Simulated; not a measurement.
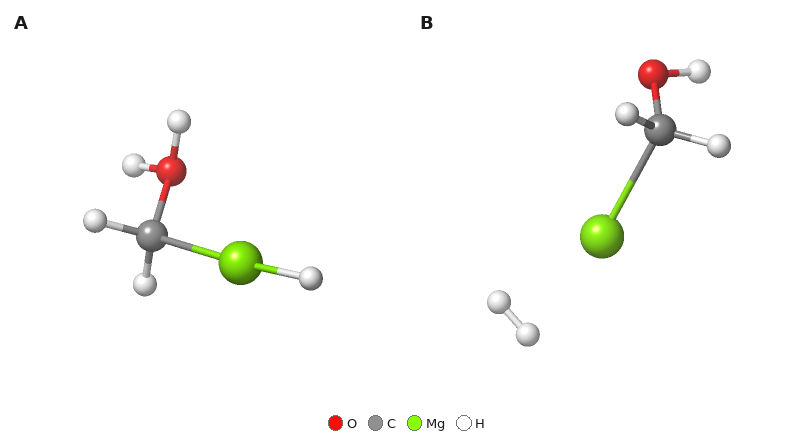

2 stationary structures of one formula. The species has charge +1 and is a spin singlet. Geometries: PBE0-D4/def2-TZVP. Electronic energies: RHF-CCSD(T) (frozen core)/def2-TZVPP, without zero-point energy. No frequency run is at hand to confirm each as a minimum. Each is one conformer, not always the lowest.

Rank them by energy, lowest first.

Answer. B is lowest; A lies 13.8 kJ/mol above it (C1).

Give E(B) − E(A) in kJ/mol at these levels too: RHF-CCSD(T) (frozen core)/def2-TZVPP; PBE0-D4/def2-TZVPP; ωB97M-V/def2-TZVPP; r2SCAN-D4/def2-TZVPP; PBE-D4/def2-TZVPP; B3LYP-D4/def2-TZVPP; PBE0-D4/def2-TZVP.

```csv
level,E(B) − E(A) (kJ/mol)
RHF-CCSD(T) (frozen core)/def2-TZVPP,−13.8
PBE0-D4/def2-TZVPP,−23.9
ωB97M-V/def2-TZVPP,−7.0
r2SCAN-D4/def2-TZVPP,−27.1
PBE-D4/def2-TZVPP,−49.6
B3LYP-D4/def2-TZVPP,−32.2
PBE0-D4/def2-TZVP,−25.3
```

Time and hardware: 14 timed runs behind this (inputs of 8 atoms) needed 1.5 to 52 s of wall time each (median 3 s), on 2 threads of Arm Neoverse V1. The hosts were shared, so the times are rough. The program was a development build.
